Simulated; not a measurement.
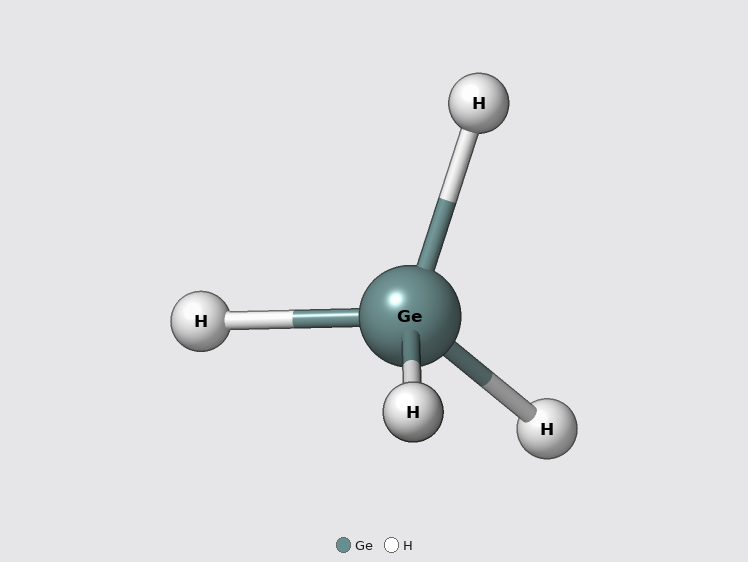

The computed structure is the end point of a PBE0-D4/def2-TZVP optimisation.

**Give the formula.**

GeH₄, 5 atoms: 1 germanium and 4 hydrogen.

**How many sets of symmetry-equivalent atoms are there?**

2: 1 Ge, 4 H.

More results for the same structure follow; atom numbers are the same in all pictures, views and colours differ.

### Shape

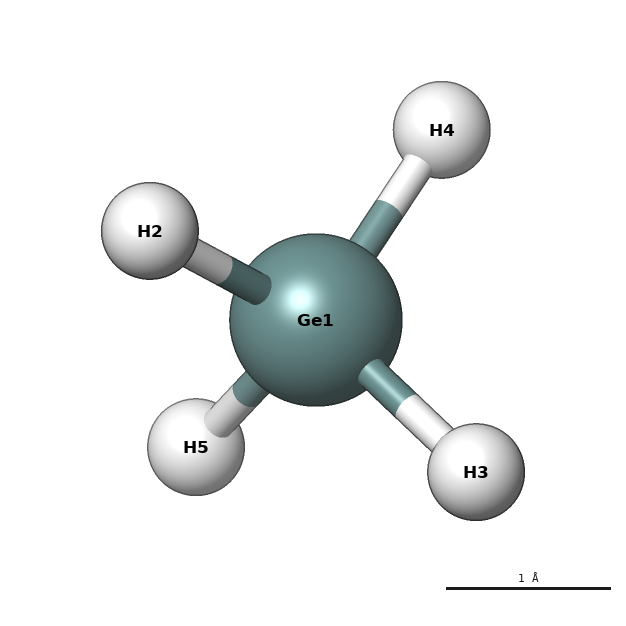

Numbered structure.

Give the bond lengths.

| bond | length (Å) |
| --- | --- |
| Ge1–H2 | 1.534 |
| Ge1–H3 | 1.534 |
| Ge1–H4 | 1.534 |
| Ge1–H5 | 1.534 |

### Charges

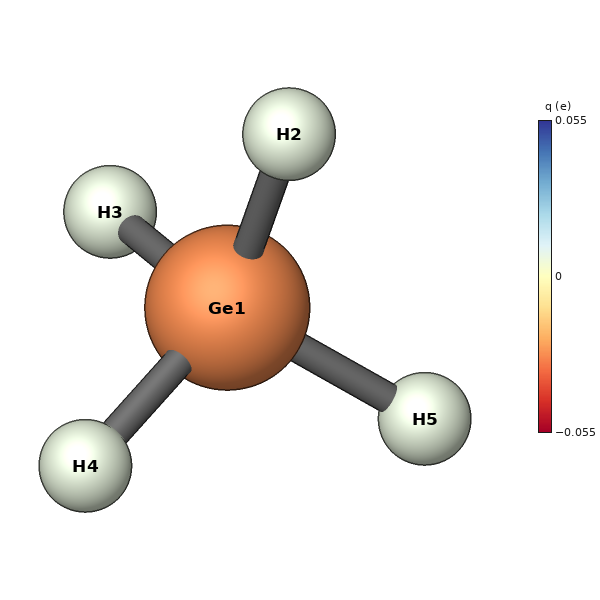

Atoms are coloured by their Mulliken charges. Level of theory: RKS PBE0-D4/def2-TZVP.

Give the Mulliken charges atom by atom.

| atom | value (e) |
| --- | --- |
| Ge1 | −0.03 |
| H2 | 0.01 |
| H3 | 0.01 |
| H4 | 0.01 |
| H5 | 0.01 |

### Electronic properties

Properties computed with RKS PBE0-D4/def2-TZVPP.

**Estimate the HOMO–LUMO gap.**

10.72 eV.

**Estimate the HOMO energy (Kohn–Sham orbital).**

−9.65 eV.

### Vibrations

Harmonic vibrations computed with RKS PBE0-D4/def2-TZVP at a stationary point of the same level.

**List the wavenumbers.**

9 modes: 821, 821, 821, 924, 924, 2169, 2175, 2175, 2175 cm⁻¹.

Mulliken values depend strongly on the basis set and can even reverse the polarity of a bond.

Wall time of the runs with 5 atoms in the input: PBE0-D4/def2-TZVPP, 0.35 s; PBE0-D4/def2-TZVP relaxation, 1.2 s; PBE0-D4/def2-TZVP vibrational analysis, 7 s. They ran on 4 threads of AMD EPYC 7R13. Launch command: `dft run in.yaml --threads 4 --pin off --events-out ev --progress --plain --max-ram 66560MiB --backend cpu`. The times give a sense of scale, and aren't a controlled comparison. The hosts were shared, and the program was a development build.
